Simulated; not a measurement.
Run report: TiO2, geometry relaxation (part 1 of 2)

TiO2 (P1, 6 atoms in the cell), computed with DFT, PBEsol, plane waves, PAW, no spin polarisation.

The structure was built on a prototype by a generator.

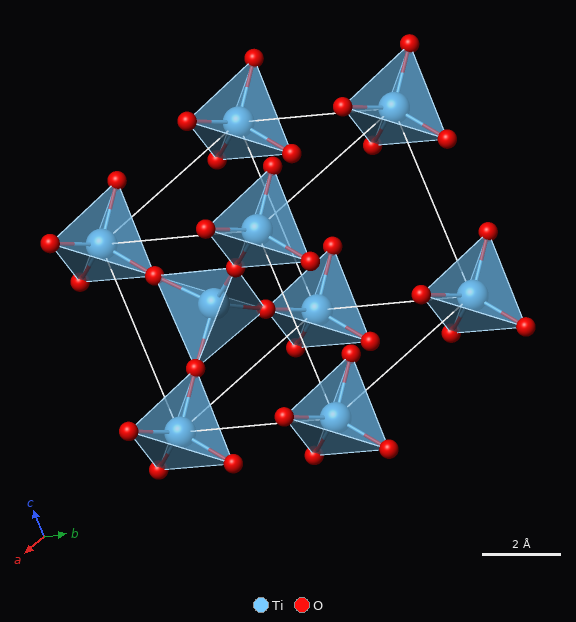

**Figure 1.** The structure as given in the input (polyhedral view of the cell of the calculation, seen at an oblique angle; polyhedra are completed across the faces of the cell). An atom can appear more than once, as a periodic image.

## Input file
```yaml
crystal:
  lattice:
    - [-2.9405715213, 2.9498791676, 4.2035712953]
    - [2.9931672004, -2.9980064962, 4.2746582282]
    - [2.8812910345, 2.9387260094, -4.2375379555]
  atoms:
    - { symbol: Ti, position: [0.0006336643, 0.0063636847, 0.0004540346] }
    - { symbol: Ti, position: [0.7457359915, 0.2512070258, 0.4994478711] }
    - { symbol: O, position: [0.3680607853, 0.1179839771, 0.2364148358] }
    - { symbol: O, position: [0.8681692514, 0.6220650815, 0.7440971233] }
    - { symbol: O, position: [0.8730700569, 0.1185981258, 0.2485872618] }
    - { symbol: O, position: [0.8829692671, 0.117499764, 0.7487920069] }
kpoints:
  mp_grid: { grid: [4, 4, 4] }
hamiltonian:
  xc: pbesol
scf:
  occupations: { method: fermi_dirac, width: 0.05 }
relax:
  f_tol: 0.01
  cell: {}
  max_steps: 120
```

Launched with:
```bash
dft run input.yaml --threads 2 --pin off --max-ram 2211MiB --backend cpu --events-out ev --progress --plain --runs-dir out
```

## What the program printed
```
Engine: dft, x86_64-unknown-linux-gnu
Pseudopotentials: kind: paw
Pseudopotential: Ti, paw, valence charge 12, recommended cutoff 420 eV (normal), Ti.paw
Pseudopotential: O, paw, valence charge 6, recommended cutoff 420 eV (normal), O.paw
Functional definition: PBEsol
  exchange = pbesol_x
  correlation = pbesol_c
Crystal: 6 atoms, lattice volume = 146.616 Å³
Basis set: ecut = 420 eV, 2835 PW (Γ), exchange–correlation on 80×90×80 points (8 copies of the dense FFT grid, shifted against one another)
Bands: 30, of which v1, the nominal top of the filled ones, is band 24 counted from 1 (23 counted from 0)
Symmetry: 1 space group operations
Space group: P1 (ITA 1), of the structure as read, at distance tolerance 5.3e-5 Å
k-points: 36 of 64 (time reversal used)
Non-local potential: Ti, projectors of the file, l = 0: 3, l = 1: 2, l = 2: 3, l = 3: 1
Non-local potential: O, projectors of the file, l = 0: 2, l = 1: 2, l = 2: 1
PAW form: soft (Blöchl's): semilocal exchange-correlation on the pseudo side does not see the compensation charge
PAW frozen core: Ti, regenerated for the run's functional, and the local potential with it (the file was generated under x = pbe(κ = 0.804, μ = 0.2195149727645171), c = pbe(β = 0.06672455060314922))
PAW frozen core: O, regenerated for the run's functional, and the local potential with it (the file was generated under x = pbe(κ = 0.804, μ = 0.2195149727645171), c = pbe(β = 0.06672455060314922))
PAW one-centre angular grid: Ti, 590 points (default); XC on 64 Gauss nodes
PAW one-centre angular grid: O, 110 points (default); XC on 64 Gauss nodes
Initial density: superposition of atomic densities (neutral atoms: chi_scale 0, normalization atom), corrected by the library's trained network
Initial wavefunctions: pseudopotential atomic-orbital guess
Functional: x = pbesol(κ = 0.804, μ = 0.12345679012345678), c = pbesol(β = 0.046)
SCF iter   1: F=—  HF=-7198.945283 eV  |F-HF|=—  |Δ(HF+E_count)|=         —  Δρ=9.80e-3  dr2=1.21e-1  ethr=1.77e-3  ⟨swp⟩=5.2  Hψ=4629  notcnv=0
preconditioner: auto → Resta (q_TF=auto, 2.265 Å⁻¹)  ε∞=4.1  [insulator: Δε(μ)=3.069 eV  Ē_g=9.870 eV  σ=0.050 eV  W_gap=1.00  n_scr=26 (ndim 8)  ℏωp=17.3 eV  f_vac=0.432  D(μ)=0.00/eV (n_scr^D=0)  ε∞_Penn≈4.1  vacuum switching on, ρ_ref=7.1e-3 e/Å³]
SCF iter   2: F=—  HF=-7198.943576 eV  |F-HF|=—  |Δ(HF+E_count)|=   1.71e-3  Δρ=6.88e-3  dr2=6.22e-2  ethr=2.52e-4  ⟨swp⟩=2.3  Hψ=2035  notcnv=0  defer=55
SCF iter   3: F=—  HF=-7198.933294 eV  |F-HF|=—  |Δ(HF+E_count)|=   1.03e-2  Δρ=1.42e-3  dr2=1.23e-3  ethr=1.30e-4  ⟨swp⟩=2.0  Hψ=1618  notcnv=0  defer=55
SCF iter   4: F=—  HF=-7198.934858 eV  |F-HF|=—  |Δ(HF+E_count)|=   1.56e-3  Δρ=3.12e-4  dr2=1.75e-4  ethr=2.55e-6  ⟨swp⟩=2.5  Hψ=2021  notcnv=0  defer=55
SCF iter   5: F=—  HF=-7198.934870 eV  |F-HF|=—  |Δ(HF+E_count)|=   1.13e-5  Δρ=2.25e-4  dr2=1.24e-4  ethr=3.64e-7  ⟨swp⟩=2.0  Hψ=1686  notcnv=0  defer=55
SCF iter   6: F=—  HF=-7198.934866 eV  |F-HF|=—  |Δ(HF+E_count)|=   3.84e-6  Δρ=7.18e-5  dr2=8.58e-6  ethr=2.58e-7  ⟨swp⟩=2.0  Hψ=1381  notcnv=0  defer=55
SCF iter   7: F=—  HF=-7198.935019 eV  |F-HF|=—  |Δ(HF+E_count)|=   1.53e-4  Δρ=5.19e-5  dr2=4.28e-6  ethr=1.79e-8  ⟨swp⟩=2.0  Hψ=1808  notcnv=0  defer=55
SCF iter   8: F=—  HF=-7198.935018 eV  |F-HF|=—  |Δ(HF+E_count)|=   4.14e-7  Δρ=3.02e-5  dr2=1.46e-6  ethr=8.91e-9  ⟨swp⟩=2.0  Hψ=1414  notcnv=0  defer=55
SCF iter   9: F=-7198.935018 eV  HF=-7198.935018 eV  |F-HF|=3.30e-9  |Δ(HF+E_count)|=   2.59e-7  Δρ=6.71e-6  dr2=6.82e-8  ethr=2.08e-10  ⟨swp⟩=3.0  Hψ=4224  notcnv=0
SCF 1 converged in 9 iterations: F = -7198.935018 eV  dr2 = 6.82e-8
  greatest PAW one-centre occupation: 0.999 electrons in one spin orbital (limit 2), on the Ti atom at site 0 (counted from 0), in its partial waves of l = 0
relax step   1: F+E_penalty+E_count = -7198.93501792 eV  Δ(F+E_penalty+E_count) = +0.000e0 eV  max|allowed force component| = 1.314e0 eV/Å  Δτ_max = 0.0000 Å  P = -1.048 GPa  Ω = 146.616 Å³  (9 SCF iters, dr2 threshold 1.00e-7 eV, accepted)
Crystal: 6 atoms, lattice volume = 145.444 Å³
Basis set: ecut = 420 eV, 2795 PW (Γ), exchange–correlation on 80×90×80 points (8 copies of the dense FFT grid, shifted against one another)
Initial density: handed on by an earlier stage of this run
Initial wavefunctions: those handed on with the density
iter 1 solved again at ethr=3.67e-5 eV; its pass at ethr=3.10e-3 eV (dr2=1.76e-2 eV) is discarded
SCF iter   1: F=—  HF=-7199.010954 eV  |F-HF|=—  |Δ(HF+E_count)|=         —  Δρ=3.32e-3  dr2=1.78e-2  ethr=3.67e-5  ⟨swp⟩=1.0  Hψ=5925  notcnv=0
preconditioner: auto → Resta (q_TF=auto, 2.268 Å⁻¹)  ε∞=4.0  [insulator: Δε(μ)=3.312 eV  Ē_g=10.047 eV  σ=0.050 eV  W_gap=1.00  n_scr=26 (ndim 8)  ℏωp=17.4 eV  f_vac=0.437  D(μ)=0.00/eV (n_scr^D=0)  ε∞_Penn≈4.0]
SCF iter   2: F=—  HF=-7199.008637 eV  |F-HF|=—  |Δ(HF+E_count)|=   2.32e-3  Δρ=1.71e-3  dr2=4.42e-3  ethr=3.67e-5  ⟨swp⟩=2.0  Hψ=1737  notcnv=0
SCF iter   3: F=—  HF=-7199.007973 eV  |F-HF|=—  |Δ(HF+E_count)|=   6.63e-4  Δρ=7.94e-4  dr2=6.83e-4  ethr=9.21e-6  ⟨swp⟩=2.0  Hψ=1708  notcnv=0
SCF iter   4: F=—  HF=-7199.007983 eV  |F-HF|=—  |Δ(HF+E_count)|=   9.46e-6  Δρ=3.65e-4  dr2=2.06e-4  ethr=1.42e-6  ⟨swp⟩=2.0  Hψ=1498  notcnv=0
SCF iter   5: F=—  HF=-7199.008130 eV  |F-HF|=—  |Δ(HF+E_count)|=   1.47e-4  Δρ=1.22e-4  dr2=3.80e-5  ethr=4.29e-7  ⟨swp⟩=2.0  Hψ=1504  notcnv=0
SCF iter   6: F=—  HF=-7199.008135 eV  |F-HF|=—  |Δ(HF+E_count)|=   4.77e-6  Δρ=6.32e-5  dr2=8.59e-6  ethr=7.91e-8  ⟨swp⟩=2.0  Hψ=1457  notcnv=0
SCF iter   7: F=—  HF=-7199.008135 eV  |F-HF|=—  |Δ(HF+E_count)|=   4.88e-7  Δρ=3.83e-5  dr2=2.72e-6  ethr=1.79e-8  ⟨swp⟩=2.0  Hψ=1498  notcnv=0
SCF iter   8: F=-7199.008134 eV  HF=-7199.008135 eV  |F-HF|=2.41e-7  |Δ(HF+E_count)|=   4.39e-7  Δρ=1.04e-5  dr2=2.02e-7  ethr=1.25e-9  ⟨swp⟩=3.0  Hψ=3809  notcnv=0
SCF 2 converged in 8 iterations: F = -7199.008134 eV  dr2 = 2.02e-7
relax step   2: F+E_penalty+E_count = -7199.00813435 eV  Δ(F+E_penalty+E_count) = -7.312e-2 eV  max|allowed force component| = 7.076e-1 eV/Å  Δτ_max = 0.0226 Å  P = -0.377 GPa  Ω = 145.444 Å³  energy of the carried Pulay correction = +2.497e-3 eV  (8 SCF iters, dr2 threshold 6.00e-7 eV, accepted)
Crystal: 6 atoms, lattice volume = 144.798 Å³
Basis set: ecut = 420 eV, 2741 PW (Γ), exchange–correlation on 80×90×80 points (8 copies of the dense FFT grid, shifted against one another)
iter 1 solved again at ethr=3.59e-5 eV; its pass at ethr=3.10e-3 eV (dr2=1.72e-2 eV) is discarded
SCF iter   1: F=—  HF=-7199.051424 eV  |F-HF|=—  |Δ(HF+E_count)|=         —  Δρ=3.81e-3  dr2=1.74e-2  ethr=3.59e-5  ⟨swp⟩=1.1  Hψ=5894  notcnv=0
preconditioner: auto → Resta (q_TF=auto, 2.270 Å⁻¹)  ε∞=4.0  [insulator: Δε(μ)=3.326 eV  Ē_g=10.081 eV  σ=0.050 eV  W_gap=1.00  n_scr=26 (ndim 8)  ℏωp=17.5 eV  f_vac=0.438  D(μ)=0.00/eV (n_scr^D=0)  ε∞_Penn≈4.0]
SCF iter   2: F=—  HF=-7199.047196 eV  |F-HF|=—  |Δ(HF+E_count)|=   4.23e-3  Δρ=1.84e-3  dr2=4.33e-3  ethr=3.59e-5  ⟨swp⟩=2.0  Hψ=1708  notcnv=0
SCF iter   3: F=—  HF=-7199.046420 eV  |F-HF|=—  |Δ(HF+E_count)|=   7.76e-4  Δρ=1.03e-3  dr2=1.81e-3  ethr=9.02e-6  ⟨swp⟩=2.0  Hψ=1726  notcnv=0
SCF iter   4: F=—  HF=-7199.046142 eV  |F-HF|=—  |Δ(HF+E_count)|=   2.78e-4  Δρ=2.58e-4  dr2=9.74e-5  ethr=3.78e-6  ⟨swp⟩=2.0  Hψ=1455  notcnv=0
SCF iter   5: F=—  HF=-7199.046335 eV  |F-HF|=—  |Δ(HF+E_count)|=   1.93e-4  Δρ=2.46e-4  dr2=9.91e-5  ethr=2.03e-7  ⟨swp⟩=2.0  Hψ=1645  notcnv=0
SCF iter   6: F=—  HF=-7199.046326 eV  |F-HF|=—  |Δ(HF+E_count)|=   9.79e-6  Δρ=4.19e-5  dr2=4.16e-6  ethr=2.03e-7  ⟨swp⟩=2.0  Hψ=1468  notcnv=0
SCF iter   7: F=—  HF=-7199.046328 eV  |F-HF|=—  |Δ(HF+E_count)|=   2.40e-6  Δρ=4.36e-5  dr2=2.92e-6  ethr=8.66e-9  ⟨swp⟩=2.0  Hψ=1559  notcnv=0
SCF iter   8: F=-7199.046328 eV  HF=-7199.046328 eV  |F-HF|=1.49e-7  |Δ(HF+E_count)|=   3.30e-7  Δρ=1.27e-5  dr2=3.01e-7  ethr=1.25e-9  ⟨swp⟩=3.0  Hψ=3980  notcnv=0
SCF 3 converged in 8 iterations: F = -7199.046328 eV  dr2 = 3.01e-7
  greatest PAW one-centre occupation: 0.999 electrons in one spin orbital (limit 2), on the Ti atom at site 1 (counted from 0), in its partial waves of l = 0
relax step   3: F+E_penalty+E_count = -7199.04632754 eV  Δ(F+E_penalty+E_count) = -3.819e-2 eV  max|allowed force component| = 9.995e-3 eV/Å  Δτ_max = 0.0370 Å  P = -0.043 GPa  Ω = 144.798 Å³  energy of the carried Pulay correction = +3.880e-3 eV  (8 SCF iters, dr2 threshold 6.00e-7 eV, accepted)
Crystal: 6 atoms, lattice volume = 144.739 Å³
iter 1 solved again at ethr=1.90e-7 eV; its pass at ethr=3.10e-3 eV (dr2=9.10e-5 eV) is discarded
SCF iter   1: F=—  HF=-7199.046350 eV  |F-HF|=—  |Δ(HF+E_count)|=         —  Δρ=3.11e-4  dr2=9.36e-5  ethr=1.90e-7  ⟨swp⟩=2.1  Hψ=5572  notcnv=0
preconditioner: auto → Resta (q_TF=auto, 2.270 Å⁻¹)  ε∞=4.0  [insulator: Δε(μ)=3.324 eV  Ē_g=10.079 eV  σ=0.050 eV  W_gap=1.00  n_scr=26 (ndim 8)  ℏωp=17.5 eV  f_vac=0.439  D(μ)=0.00/eV (n_scr^D=0)  ε∞_Penn≈4.0]
SCF iter   2: F=—  HF=-7199.046413 eV  |F-HF|=—  |Δ(HF+E_count)|=   6.25e-5  Δρ=1.79e-4  dr2=3.33e-5  ethr=1.90e-7  ⟨swp⟩=1.0  Hψ=1080  notcnv=0
SCF iter   3: F=—  HF=-7199.046415 eV  |F-HF|=—  |Δ(HF+E_count)|=   2.43e-6  Δρ=1.16e-4  dr2=1.89e-5  ethr=6.94e-8  ⟨swp⟩=2.0  Hψ=1511  notcnv=0
SCF iter   4: F=—  HF=-7199.046410 eV  |F-HF|=—  |Δ(HF+E_count)|=   5.35e-6  Δρ=1.67e-5  dr2=4.38e-7  ethr=3.93e-8  ⟨swp⟩=2.0  Hψ=1498  notcnv=0
SCF iter   5: F=—  HF=-7199.046505 eV  |F-HF|=—  |Δ(HF+E_count)|=   9.49e-5  Δρ=1.02e-5  dr2=1.58e-7  ethr=9.13e-10  ⟨swp⟩=2.0  Hψ=1546  notcnv=0
SCF iter   6: F=—  HF=-7199.046505 eV  |F-HF|=—  |Δ(HF+E_count)|=   9.57e-8  Δρ=7.77e-6  dr2=8.54e-8  ethr=3.29e-10  ⟨swp⟩=2.0  Hψ=1617  notcnv=0
SCF iter   7: F=-7199.046505 eV  HF=-7199.046505 eV  |F-HF|=3.94e-10  |Δ(HF+E_count)|=  8.28e-10  Δρ=1.28e-6  dr2=2.48e-9  ethr=1.76e-11  ⟨swp⟩=3.0  Hψ=3993  notcnv=0
SCF 4 converged in 7 iterations: F = -7199.046505 eV  dr2 = 2.48e-9
relax step   4: F+E_penalty+E_count = -7199.04650465 eV  Δ(F+E_penalty+E_count) = -1.771e-4 eV  max|allowed force component| = 6.275e-4 eV/Å  Δτ_max = 0.0070 Å  P = +0.003 GPa  Ω = 144.739 Å³  energy of the carried Pulay correction = +4.007e-3 eV  (7 SCF iters, dr2 threshold 8.43e-9 eV, accepted)
Basis set: ecut = 420 eV, 2741 PW (Γ), exchange–correlation on 80×80×80 points (8 copies of the dense FFT grid, shifted against one another)
Initial wavefunctions: pseudopotential atomic-orbital guess (no wavefunctions were taken with the density)
iter 1 solved again at ethr=2.11e-8 eV; its pass at ethr=3.10e-3 eV (dr2=1.01e-5 eV) is discarded
SCF iter   1: F=—  HF=-7199.043250 eV  |F-HF|=—  |Δ(HF+E_count)|=         —  Δρ=1.22e-4  dr2=2.62e-6  ethr=2.11e-8  ⟨swp⟩=3.6  Hψ=7590  notcnv=0
preconditioner: auto → Resta (q_TF=auto, 2.270 Å⁻¹)  ε∞=4.0  [insulator: Δε(μ)=3.324 eV  Ē_g=10.079 eV  σ=0.050 eV  W_gap=1.00  n_scr=26 (ndim 8)  ℏωp=17.5 eV  f_vac=0.440  D(μ)=0.00/eV (n_scr^D=0)  ε∞_Penn≈4.0]
SCF iter   2: F=—  HF=-7199.043461 eV  |F-HF|=—  |Δ(HF+E_count)|=   2.11e-4  Δρ=6.16e-5  dr2=9.44e-7  ethr=5.45e-9  ⟨swp⟩=2.9  Hψ=1723  notcnv=0
SCF iter   3: F=—  HF=-7199.043517 eV  |F-HF|=—  |Δ(HF+E_count)|=   5.63e-5  Δρ=2.94e-5  dr2=4.35e-7  ethr=1.97e-9  ⟨swp⟩=2.8  Hψ=1654  notcnv=0
SCF iter   4: F=—  HF=-7199.043531 eV  |F-HF|=—  |Δ(HF+E_count)|=   1.38e-5  Δρ=2.76e-6  dr2=3.13e-9  ethr=9.06e-10  ⟨swp⟩=2.1  Hψ=1480  notcnv=0
SCF iter   5: F=—  HF=-7199.043531 eV  |F-HF|=—  |Δ(HF+E_count)|=   4.94e-8  Δρ=7.78e-7  dr2=8.53e-10  ethr=6.51e-12  ⟨swp⟩=2.0  Hψ=1645  notcnv=0
SCF iter   6: F=—  HF=-7199.043531 eV  |F-HF|=—  |Δ(HF+E_count)|=   1.02e-9  Δρ=7.54e-7  dr2=8.83e-10  ethr=1.78e-12  ⟨swp⟩=2.0  Hψ=1653  notcnv=0
SCF iter   7: F=—  HF=-7199.043531 eV  |F-HF|=—  |Δ(HF+E_count)|=  3.67e-10  Δρ=2.21e-7  dr2=6.70e-11  ethr=1.78e-12  ⟨swp⟩=2.0  Hψ=1512  notcnv=0
SCF iter   8: F=-7199.043531 eV  HF=-7199.043531 eV  |F-HF|=2.00e-11  |Δ(HF+E_count)|=  5.46e-11  Δρ=1.26e-7  dr2=2.07e-11  ethr=1.00e-12  ⟨swp⟩=4.0  Hψ=3326  notcnv=0
SCF 5 converged in 8 iterations: F = -7199.043531 eV  dr2 = 2.07e-11
relax step   5: F+E_penalty+E_count = -7199.04353083 eV  Δ(F+E_penalty+E_count) = +2.974e-3 eV  max|allowed force component| = 6.253e-4 eV/Å  Δτ_max = 0.0000 Å  P = -0.038 GPa  Ω = 144.739 Å³  stress off target by 1.01e-1 GPa  SCF on the basis re-selected at this cell (its energy is not comparable with the rows above)  (8 SCF iters)
basis re-selected at this cell: Δ(F+E_penalty+E_count) = +2.974e-3 eV, ΔP = -0.040 GPa vs the last step (what re-selecting the basis moved, of the pressure what is left beyond the Pulay correction that the steps carried, after the strain that the cell walked since its last selection, with what the two solves' SCF thresholds leave and, on support functions, any second-order correction that the steps lacked; it is no measure of the basis error at this ecutwfc). The dense FFT grid was sized anew with the basis: this SCF ran on 40×40×40 points, the steps before it on 40×45×40, so part of this shift can come from that change (see relax.cell in the input reference). This SCF's stress stands 1.01e-1 GPa from its target on what of the cell is left free (relax.cell.stress_tol is 5.00e-2 GPa) and its largest allowed force component is 6.25e-4 eV/Å (relax.f_tol is 1.00e-2 eV/Å): not within both, so this SCF does not close the relaxation
Crystal: 6 atoms, lattice volume = 144.688 Å³
iter 1 solved again at ethr=1.20e-7 eV; its pass at ethr=3.10e-3 eV (dr2=5.77e-5 eV) is discarded
```

Run time: the PBEsol relaxation behind this (6 atoms in its input) took 1.8 min (wall time) on 2 threads of AMD EPYC (Zen 3), with a peak memory of 0.47 GiB. The host was shared, so the time is rough. The program was a development build.
